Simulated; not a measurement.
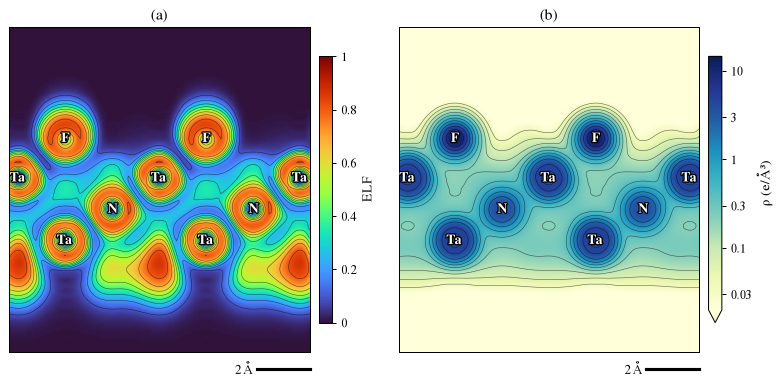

Figure. Ta$_{2}$NF (slab). (a) electron localisation function; (b) valence electron density on the (110) plane of the calculation cell, a cut from vacuum to vacuum.

A point of a scan over the structure, not its minimum; not relaxed (largest force 1.0 eV/Å); PAW files of the earlier set (soft_1); the program warned that a starting moment wasn't kept; spin-polarised, but the moments vanished.

The calculation used DFT PBE+D3(BJ), scalar-relativistic, plane waves, PAW.

Core electrons are frozen (PAW), and the valence fields are smoothed inside the atomic spheres.

> Interpret the plot.

The plane passes through Ta, N and F nuclei. Ta–N (2.13 Å): the density is about 0.65 e/Å³ at the midpoint; the ELF peaks at about 0.80 in the valence shell of N, 0.6 Å from its nucleus, and is about 0.20 at the midpoint (no shared electron pair shows on this line). Ta–F (2.32 Å): ρ at the midpoint is about 0.34 e/Å³; the ELF is about 0.10 at the midpoint (no localised pair shows between them). Ta–Ta (2.95 Å): ρ at the midpoint is about 0.3 e/Å³; the ELF is about 0.25 at the midpoint: no shared electron pair shows on this line. The density dies away to nearly zero in the vacuum. The features right at Ta lie inside the PAW spheres, where the map follows smoothed inner orbitals and isn't to be read closely.

The PBE+D3(BJ) relaxation behind this (4 atoms in its input) needed 2.2 min (wall time) on one thread of Arm Neoverse N1, with a peak memory of 0.4 GiB. The command was `dft run input.yaml --threads 1 --pin off --max-ram 3072MiB --backend cpu --events-out ev --progress --plain --runs-dir out`. The host was shared with other jobs. The program was a development build.
